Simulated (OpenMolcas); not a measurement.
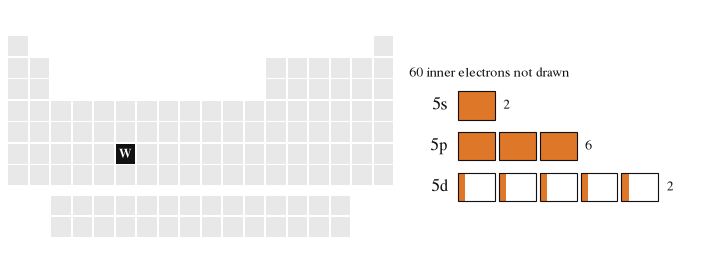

*Left, the place of tungsten in the periodic table; right, the outer shells of the leading configuration of the lowest level: a box for each of the 2l + 1 orbitals, shaded by the share of the shell that is filled, with the electron count at the right.*

Run report: W⁴⁺ complex, multiconfigurational calculation

- system: W⁴⁺ with 6 ligands (NH3; octahedron, 2.03 Å), with no charges around it.
- method: state-averaged CASSCF, active space 2 electrons in the shell 5d, basis ANO-RCC-VDZP on the metal and ANO-RCC-VDZP on the ligands, DKH2 scalar Hamiltonian, spin-orbit coupling by RASSI with atomic mean-field integrals (OpenMolcas)

## Results in brief

- outcome: converged
- energy of the lowest spin-free term: −16463.27870 hartree
- energy of the lowest spin-orbit level: −16463.28806 hartree
- largest spread among components of a term: 0.0 cm⁻¹
- hardware: 1 thread of Arm Neoverse V2, 24 GiB of memory available, shared host
- wall time: 81 s
- peak memory: 0.6 GiB

## Remarks

Without dynamic correlation the splittings between terms come out too large, often by 20 to 50 %. Limits: orbital doublet at a regular site, Jahn-Teller distortion not allowed for; covalent bonds, ligand orbitals missing from the active space; distances are set from ionic radii, not optimised.

## Input file
```
&GATEWAY
Coord
25

W 0.0 0.0 0.0
N 2.030000 0.000000 0.000000
H 2.412099 0.945728 0.000000
H 2.412099 -0.472864 0.819024
H 2.412099 -0.472864 -0.819024
N 0.000000 2.030000 0.000000
H 0.000000 2.412099 0.945728
H 0.819024 2.412099 -0.472864
H -0.819024 2.412099 -0.472864
N -2.030000 0.000000 0.000000
H -2.412099 -0.945728 0.000000
H -2.412099 0.472864 -0.819024
H -2.412099 0.472864 0.819024
N 0.000000 -2.030000 0.000000
H 0.000000 -2.412099 -0.945728
H -0.819024 -2.412099 0.472864
H 0.819024 -2.412099 0.472864
N 0.000000 0.000000 2.030000
H 0.945728 0.000000 2.412099
H -0.472864 0.819024 2.412099
H -0.472864 -0.819024 2.412099
N 0.000000 0.000000 -2.030000
H -0.945728 0.000000 -2.412099
H 0.472864 -0.819024 -2.412099
H 0.472864 0.819024 -2.412099
Basis=W.ANO-RCC-VDZP,H.ANO-RCC-VDZP,N.ANO-RCC-VDZP
Group=XYZ
NoMove
AngMom=0.0 0.0 0.0
AMFI
RICD
&SEWARD
&RASSCF
FileOrb=start.orb
Symmetry=1
Spin=3
nActEl=2 0 0
Inactive=30 34
Ras2=5 0
CIRoot=10 10 1
SDav=10
CIMx=300
Iter=150 100
PrWF=0.3
OrbListing=Nothing
MaxOrb=0
LevShft=1.0
>>> COPY $Project.JobIph JOB001
&RASSCF
FileOrb=start.orb
Symmetry=1
Spin=1
nActEl=2 0 0
Inactive=30 34
Ras2=5 0
CIRoot=15 15 1
SDav=15
CIMx=300
Iter=150 100
PrWF=0.3
OrbListing=Nothing
MaxOrb=0
LevShft=1.0
>>> COPY $Project.JobIph JOB002
&RASSI
NrOfJobIphs=2 10 15
1 2 3 4 5 6 7 8 9 10
1 2 3 4 5 6 7 8 9 10 11 12 13 14 15
IphNames
JOB001
JOB002
EJob
SpinOrbit
DIPRint=1.0
SOCoupling=1000.0
Subsets=2
Property=9
'ANGMOM' 1 'ANGMOM' 2 'ANGMOM' 3 'MLTPL  1' 1 'MLTPL  1' 2 'MLTPL  1' 3
'AMFI' 1 'AMFI' 2 'AMFI' 3
SOProperty=3
'ANGMOM' 1 'ANGMOM' 2 'ANGMOM' 3
```

The file start.orb holds starting orbitals from an earlier step. A driver script formed the levels outside the program, from RASSI's spin-orbit matrix and the active-space energies, averaged over the components of each term or state.

Command:
```bash
OMP_NUM_THREADS=1 MOLCAS_MEM=2457 MOLCAS_PROJECT=a pymolcas a.inp > a.log  # once for each step of the input, in one work folder
```

## Log (extracts)
```
--- SEWARD ---
Basis set label: W.ANO-RCC...7S6P4D2F1G.

      Electronic valence basis set:
      ------------------
      Associated Effective Charge  74.000000 au
      Associated Actual Charge     74.000000 au
      Nuclear Model: Point charge

      Shell  nPrim  nBasis  Cartesian Spherical Contaminant
         s      24       7        X
         p      21       6        X
         d      15       4                 X
         f      11       2                 X
         g       4       1                 X
                  Relativistic Douglas-Kroll-Hess integrals:
                    - DKH order of Hamiltonian: 2
                    - DKH order of Properties : 0
                  Atomic mean-field integrals
--- RASSCF ---
Wave function specifications:
      -----------------------------

      Number of closed shell electrons         128
      Number of electrons in active shells       2
      Max number of holes in RAS1 space          0
      Max nr of electrons in RAS3 space          0
      Number of inactive orbitals               64
      Number of active orbitals                  5
      Number of secondary orbitals             173
      Spin quantum number                      1.0
      State symmetry                             1
Orbital specifications:
      -----------------------

      Symmetry species                           1   2
                                                ag  au
      Frozen orbitals                            0   0
      Inactive orbitals                         30  34
      Active orbitals                            5   0
      RAS1 orbitals                              0   0
      RAS2 orbitals                              5   0
      RAS3 orbitals                              0   0
      Secondary orbitals                        88  85
      Deleted orbitals                           0   0
      Number of basis functions                123 119
      Number of CSFs                            10
      Number of root(s) required                10
      Iter CI   SX   CI       RASSCF       Energy    max ROT     max BLB   max BLB  Level Ln srch  Step   QN
          iter iter root      energy       change     param      element    value   shift minimum  type update
 Nr of preliminary CI iterations:   1
      Total energies have been shifted. Add               -16000.00 au
        1   1   12    0  -462.44668542    0.00E+00  -1.45E-01*  30  35 1 -3.47E-01*  0.68   0.00    SX    NO
        2   1   12    0  -462.93433873   -4.88E-01* -8.49E-02   30  35 1 -2.02E-01*  0.67   0.00    SX    NO
        3   1   12    0  -463.03278503   -9.84E-02*  4.08E-02   30  35 1 -1.01E-01*  0.71   0.00    SX    NO
        4   1   12    0  -463.05540306   -2.26E-02* -1.81E-02   30  35 1 -4.56E-02*  0.74   0.00    SX    NO
        5   1   11    0  -463.06208276   -6.68E-03*  2.16E-02   11  36 2  3.22E-02*  0.73   1.20    QN   YES
        6   1   10    0  -463.06538301   -3.30E-03* -3.58E-03   11  36 2  6.52E-03*  0.74   1.18    QN   YES
        7   1    9    0  -463.06550254   -1.20E-04* -7.68E-04   25  74 1 -1.00E-03*  0.74   1.13    QN   YES
        8   1    8    0  -463.06550957   -7.02E-06* -3.31E-04   25  74 1 -3.50E-04*  0.74   1.43    LS   YES
        9   1    8    0  -463.06551020   -6.33E-07* -3.04E-04   11  36 2 -4.21E-04*  0.74   0.94    QN   YES
       10   1    7    0  -463.06551087   -6.68E-07* -1.57E-04   25  45 1  1.06E-04*  0.74   1.52    LS   YES
       11   1    7    0  -463.06551096   -9.04E-08*  1.99E-04   13  38 2  8.85E-05   0.74   1.10    QN   YES
       12   1    7    0  -463.06551105   -9.42E-08*  2.09E-04   11  36 2  4.73E-05   0.74   2.05    LS   YES
       13   1    6    0  -463.06551109   -3.42E-08*  3.02E-05   25  74 1  2.76E-05   0.74   1.02    QN   YES
       14   1    6    0  -463.06551110   -9.00E-09  -3.57E-05   29  66 1  1.14E-05   0.74   1.94    QN   YES
      Convergence after 14 iterations
       15   1    6    0  -463.06551110   -3.45E-09  -3.57E-05   25  74 1 -5.28E-06   0.74   1.94    QN   YES
      Natural orbitals and occupation numbers for root  1
      sym 1:   0.999211   0.000789   0.000000   0.999211   0.000789
      Natural orbitals and occupation numbers for root  2
      sym 1:   0.999211   0.999211  -0.000000   0.000789   0.000789
      Natural orbitals and occupation numbers for root  3
      sym 1:   0.000000   0.999997   0.000003   0.999997   0.000003
::    RASSCF root number  1 Total energy: -16463.27870015
::    RASSCF root number  2 Total energy: -16463.27870015
::    RASSCF root number  3 Total energy: -16463.27597569
::    RASSCF root number  4 Total energy: -16463.02639936
::    RASSCF root number  5 Total energy: -16463.02639936
::    RASSCF root number  6 Total energy: -16463.02494684
::    RASSCF root number  7 Total energy: -16462.99243414
::    RASSCF root number  8 Total energy: -16462.99243414
::    RASSCF root number  9 Total energy: -16462.99109937
::    RASSCF root number 10 Total energy: -16462.76802179
--- RASSCF ---
Wave function specifications:
      -----------------------------

      Number of closed shell electrons         128
      Number of electrons in active shells       2
      Max number of holes in RAS1 space          0
      Max nr of electrons in RAS3 space          0
      Number of inactive orbitals               64
      Number of active orbitals                  5
      Number of secondary orbitals             173
      Spin quantum number                      0.0
      State symmetry                             1
Orbital specifications:
      -----------------------

      Symmetry species                           1   2
                                                ag  au
      Frozen orbitals                            0   0
      Inactive orbitals                         30  34
      Active orbitals                            5   0
      RAS1 orbitals                              0   0
      RAS2 orbitals                              5   0
      RAS3 orbitals                              0   0
      Secondary orbitals                        88  85
      Deleted orbitals                           0   0
      Number of basis functions                123 119
      Number of CSFs                            15
      Number of root(s) required                15
      Iter CI   SX   CI       RASSCF       Energy    max ROT     max BLB   max BLB  Level Ln srch  Step   QN
          iter iter root      energy       change     param      element    value   shift minimum  type update
 Nr of preliminary CI iterations:   1
      Total energies have been shifted. Add               -16000.00 au
        1   1   12    0  -463.02326303    0.00E+00  -7.82E-03   34  49 1 -4.74E-03*  0.72   0.00    SX    NO
        2   1   12    0  -463.02364174   -3.79E-04*  3.14E-03   29  35 1  3.64E-03*  0.72   0.00    SX    NO
        3   1   11    0  -463.02374265   -1.01E-04*  1.61E-03   29  35 1  1.98E-03*  0.72   0.00    SX    NO
        4   1   11    0  -463.02377521   -3.26E-05*  1.01E-03   29  35 1  1.30E-03*  0.72   0.00    SX    NO
        5   1   10    0  -463.02378723   -1.20E-05*  1.31E-03   29  35 1  6.51E-04*  0.72   2.30    LS   YES
        6   1   10    0  -463.02379254   -5.31E-06*  1.07E-03   16  36 2 -1.98E-03*  0.72   0.96    QN   YES
        7   1   10    0  -463.02379578   -3.24E-06*  2.73E-04   16  36 2  7.87E-04*  0.72   0.79    QN   YES
        8   1    9    0  -463.02379684   -1.07E-06*  3.90E-04   16  36 2  1.48E-04*  0.72   2.43    LS   YES
        9   1    9    0  -463.02379693   -8.89E-08*  3.11E-04   16  36 2 -7.62E-04*  0.72   0.55    QN   YES
       10   1    8    0  -463.02379747   -5.33E-07* -2.56E-04   16  36 2 -1.51E-04*  0.72   1.31    QN   YES
       11   1    7    0  -463.02379755   -8.31E-08* -3.83E-04   16  36 2  2.40E-05   0.72   2.50    LS   YES
       12   1    8    0  -463.02379745    1.00E-07* -2.26E-04   16  36 2  2.86E-04*  0.72   0.16    LS   YES
       13   1    8    0  -463.02379754   -9.45E-08*  8.64E-05   16  36 2  1.31E-04*  0.72   1.42    QN   YES
       14   1    7    0  -463.02379756   -1.88E-08*  3.71E-05   16  36 2  2.21E-05   0.72   1.26    QN   YES
       15   1    6    0  -463.02379757   -3.62E-09   4.13E-05   35  69 1  6.39E-06   0.72   2.50    QN   YES
      Convergence after 15 iterations
       16   1    6    0  -463.02379757   -1.49E-09   4.13E-05   16  36 2 -8.66E-06   0.72   2.50    QN   YES
      Natural orbitals and occupation numbers for root  1
      sym 1:   1.423646   0.288174   0.000003   0.288174   0.000003
      Natural orbitals and occupation numbers for root  2
      sym 1:   0.980758   1.018283   0.000072   0.000654   0.000233
      Natural orbitals and occupation numbers for root  3
      sym 1:   0.954269   0.002117   0.000257   1.043146   0.000210
::    RASSCF root number  1 Total energy: -16463.23719404
::    RASSCF root number  2 Total energy: -16463.23629032
::    RASSCF root number  3 Total energy: -16463.23629032
::    RASSCF root number  4 Total energy: -16463.23311388
::    RASSCF root number  5 Total energy: -16463.23311388
::    RASSCF root number  6 Total energy: -16463.17556594
::    RASSCF root number  7 Total energy: -16462.98638899
::    RASSCF root number  8 Total energy: -16462.98638899
::    RASSCF root number  9 Total energy: -16462.98457391
::    RASSCF root number 10 Total energy: -16462.97474130
::    RASSCF root number 11 Total energy: -16462.97474130
::    RASSCF root number 12 Total energy: -16462.97342922
::    RASSCF root number 13 Total energy: -16462.72375819
::    RASSCF root number 14 Total energy: -16462.72375819
::    RASSCF root number 15 Total energy: -16462.67761505
--- RASSI ---
SPIN-FREE ENERGIES:
  (Shifted by EMIN (a.u.) =     -16463.2787001508)

 SF State       Relative EMIN(au)   Rel lowest level(eV)    D:o, cm**(-1)

     1             0.0000000000        0.0000000000              0.0000
     2             0.0000000000        0.0000000000              0.0000
     3             0.0027244621        0.0741363894            597.9503
    11             0.0415061096        1.1294387797           9109.5381
    12             0.0424098319        1.1540303169           9307.8822
    13             0.0424098319        1.1540303169           9307.8822
    14             0.0455862676        1.2404655353          10005.0293
    15             0.0455862676        1.2404655353          10005.0293
    16             0.1031342137        2.8064249234          22635.3435
     4             0.2523007889        6.8654542174          55373.6226
     5             0.2523007889        6.8654542174          55373.6226
     6             0.2537533101        6.9049793315          55692.4142
     7             0.2862660116        7.7896950103          62828.1274
     8             0.2862660116        7.7896950103          62828.1274
     9             0.2876007775        7.8260158425          63121.0746
    17             0.2923111643        7.9541919946          64154.8850
    18             0.2923111643        7.9541919946          64154.8850
    19             0.2941262441        8.0035828343          64553.2490
    20             0.3039588541        8.2711417810          66711.2574
    21             0.3039588541        8.2711417810          66711.2574
    22             0.3052709310        8.3068452143          66999.2251
    10             0.5106783608       13.8962661222         112080.9450
    23             0.5549419577       15.1007399547         121795.6816
    24             0.5549419577       15.1007399547         121795.6816
    25             0.6010851055       16.3563589721         131922.9319
     Dipole printing threshold changed to   1.00000000E+00
Eigenvalues of complex Hamiltonian:
   -----------------------------------
  (Shifted by EMIN (a.u.) =     -16463.2787001508)

 SO State       Relative EMIN(au)   Rel lowest level(eV)    D:o, cm**(-1)

     1            -0.0093612110        0.0000000000              0.0000
     2            -0.0093612110        0.0000000003              0.0000
     3            -0.0083044598        0.0287556665            231.9301
     4            -0.0083044598        0.0287556654            231.9301
     5            -0.0075787164        0.0485041495            391.2123
     6             0.0056005119        0.4071292219           3283.7186
     7             0.0070773073        0.4473148712           3607.8377
     8             0.0070773073        0.4473148712           3607.8377
     9             0.0107038521        0.5459981824           4403.7723
    10             0.0416280229        1.3874877381          11190.8433
    11             0.0428276310        1.4201307375          11454.1269
    12             0.0428276310        1.4201307383          11454.1269
    13             0.0456983703        1.4982475352          12084.1813
    14             0.0456983703        1.4982475351          12084.1813
    15             0.1043948458        3.0954600011          24966.5686
    16             0.2469686609        6.9750911509          56257.9041
    17             0.2491971299        7.0357308813          56746.9966
    18             0.2495619172        7.0456572515          56827.0581
    19             0.2495619172        7.0456572514          56827.0581
    20             0.2538680455        7.1628329712          57772.1440
    21             0.2538680455        7.1628329716          57772.1440
    22             0.2549882606        7.1933155768          58018.0028
    23             0.2549882606        7.1933155764          58018.0028
    24             0.2552506689        7.2004560689          58075.5948
    25             0.2798373172        7.8694928533          63471.7404
    26             0.2824570235        7.9407786937          64046.6995
    27             0.2832187638        7.9615067040          64213.8821
    28             0.2832187638        7.9615067041          64213.8821
    29             0.2837372831        7.9756163319          64327.6840
    30             0.2837372831        7.9756163313          64327.6839
    31             0.2848752870        8.0065829951          64577.4469
    32             0.2925363751        8.2150518217          66258.8614
    33             0.2925363751        8.2150518221          66258.8614
    34             0.2999928470        8.4179527588          67895.3678
    35             0.2999928469        8.4179527580          67895.3678
    36             0.3011139183        8.4484586636          68141.4146
    37             0.3061917478        8.5866334429          69255.8693
    38             0.3061917478        8.5866334432          69255.8693
    39             0.3073141860        8.6171765434          69502.2160
    40             0.5125491816       14.2019052792         114546.0910
    41             0.5125491816       14.2019052791         114546.0910
Weights of the five most important spin-orbit-free states for each spin-orbit state.

 SO State  Total energy (au)           Spin-free states, spin, and weights
 -------------------------------------------------------------------------------------------------------
    1        -0.009361       2 1.0  0.4811    1 1.0  0.4631   14 0.0  0.0240    3 1.0  0.0224    5 1.0  0.0033
    2        -0.009361       1 1.0  0.4811    2 1.0  0.4631   15 0.0  0.0240    3 1.0  0.0224    4 1.0  0.0033
    3        -0.008304       2 1.0  0.5018    3 1.0  0.3739    1 1.0  0.0878   13 0.0  0.0182   12 0.0  0.0111
    4        -0.008304       1 1.0  0.5018    3 1.0  0.3739    2 1.0  0.0878   12 0.0  0.0182   13 0.0  0.0111
    5        -0.007579       3 1.0  0.5747    2 1.0  0.1946    1 1.0  0.1946   11 0.0  0.0307   19 0.0  0.0023
    6         0.005601       1 1.0  0.4985    2 1.0  0.4985    6 1.0  0.0012   22 0.0  0.0008    4 1.0  0.0003
    7         0.007077       3 1.0  0.5816    2 1.0  0.4148    5 1.0  0.0008   21 0.0  0.0008    6 1.0  0.0005
    8         0.007077       3 1.0  0.5816    1 1.0  0.4148    4 1.0  0.0008   20 0.0  0.0008    6 1.0  0.0005
    9         0.010704       3 1.0  0.3927    2 1.0  0.2878    1 1.0  0.2878   16 0.0  0.0288    8 1.0  0.0010
   10         0.041628      11 0.0  0.9629    3 1.0  0.0180    1 1.0  0.0068    2 1.0  0.0068    5 1.0  0.0020
   11         0.042828      13 0.0  0.6274   12 0.0  0.3284    3 1.0  0.0176    2 1.0  0.0139   14 0.0  0.0066
   12         0.042828      12 0.0  0.6274   13 0.0  0.3284    3 1.0  0.0176    1 1.0  0.0139   15 0.0  0.0066
```

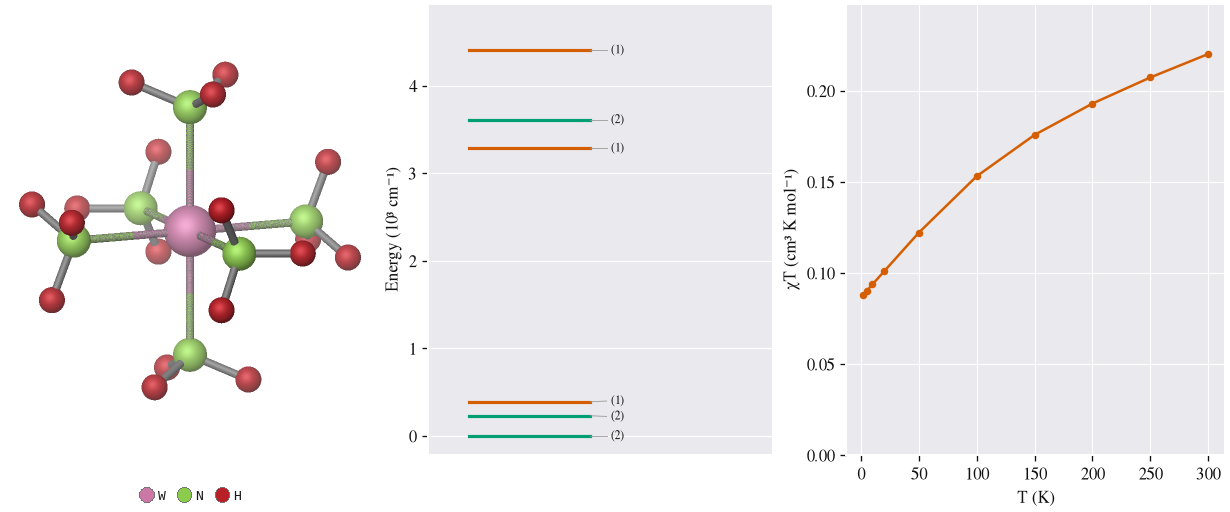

*W⁴⁺ (5d²) with 6 ligands, NH₃, at 2.03 Å (arrangement: octahedron, Ci), and its levels and susceptibility. Labels give the representation in O, Td, D4 or D3 as the site allows (double group for half-integer spin) where it could be assigned and, in brackets, the degeneracy; spin-free states, where drawn, share the zero of the spin-orbit levels. Powder susceptibility by Van Vleck's formula.*

The ground level is doubly degenerate, 97 % from states of spin multiplicity 3. Its principal g values are 0.00, 0.00 and 1.67, easy-axis. The next level lies at 232 cm⁻¹. χT is 0.0881 cm³ K mol⁻¹ at 2 K and 0.220 at 300 K, an effective moment of 1.33 μB. The active orbitals hold 66 to 86 % metal character (Löwdin), and the Mulliken charge of the metal is +2.51.
